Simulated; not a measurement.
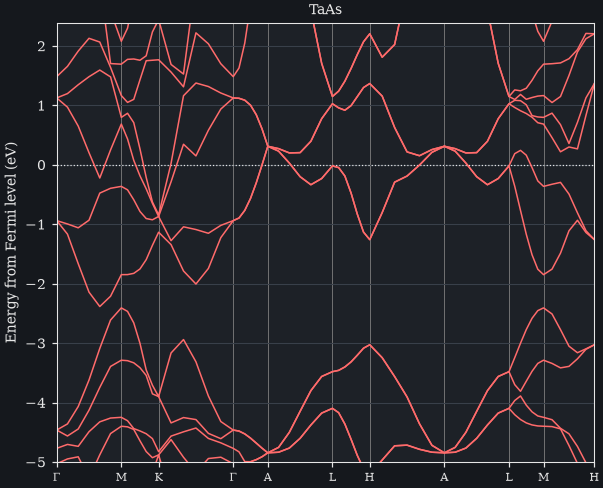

Band structure. Energies are counted from the Fermi level. The path runs straight from each named point to the next. The path has few k points, so lines between them are rough.

**Which Bravais lattice do the labels of the path belong to?**

A hexagonal (primitive) lattice: the path Γ–M–K–Γ–A–L–H–A–L–M–H runs through the special points of its Brillouin zone.

The input:

```
crystal:
  lattice:
    - [3.58395, 0.0, 0.0]
    - [-1.791975, 3.103795, 0.0]
    - [0.0, 0.0, 5.804824]
  atoms:
    - { symbol: Ta, position: [0.33333, 0.66667, 0.0] }
    - { symbol: Ta, position: [0.66666, 0.33333, 0.5] }
    - { symbol: As, position: [0.33333, 0.66667, 0.385] }
    - { symbol: As, position: [0.66666, 0.33333, 0.885] }
  symmetry: { tolerance: 0.0003 }
kpoints:
  mp_grid: { grid: [11, 11, 6], shift: [0, 0, 0] }
  band_path:
    path:
      - [0.0, 0.0, 0.0]
      - [0.5, 0.0, 0.0]
      - [0.33333333, 0.33333333, 0.0]
      - [0.0, 0.0, 0.0]
      - [0.0, 0.0, 0.5]
      - [0.5, 0.0, 0.5]
      - [0.33333333, 0.33333333, 0.5]
      - [0.0, 0.0, 0.5]
      - [0.5, 0.0, 0.5]
      - [0.5, 0.0, 0.0]
      - [0.33333333, 0.33333333, 0.5]
    npoints: 6
magnetization:
  spin_polarized: false
scf:
  occupations: { method: gaussian, width: 0.0533 }
  lower_state_search: "off"
  max_iter: 200
hamiltonian:
  pseudopotentials: { kind: paw }
  xc: pbe
basis:
  ecutwfc: 420
  fft_grid_basis: typed
output:
  forces: true
  stress: true
  eigenvalues: true
  bader: true
  populations: true
  elf: true
  write_potential: true
  volumetric_format: npy
  dos:
    e_range: [-12, 8]
    de: 0.05
    projected: { site_lists: { As: [As], Ta: [Ta] } }
checkpoint:
  read: saved_state
```

**Is there a gap at the Fermi level?**

A metal: bands cross the Fermi level along this path.

**Which levels at M lie nearest to the Fermi level?**

At M the nearest levels lie 0.36 eV below and 0.69 eV above the Fermi level.

The structure was built from a prototype or by substitution, so it need not be a known phase. The atoms aren't at rest in this cell (largest force 1.6 eV/Å), so the relaxed material can differ. The cell is at 99 GPa in this functional. Spin-orbit coupling is left out, which matters for Ta.

Cost: the run behind this (4 atoms in its input) took 1.7 min (wall time) on one thread (processor not recorded). The program was a development build.
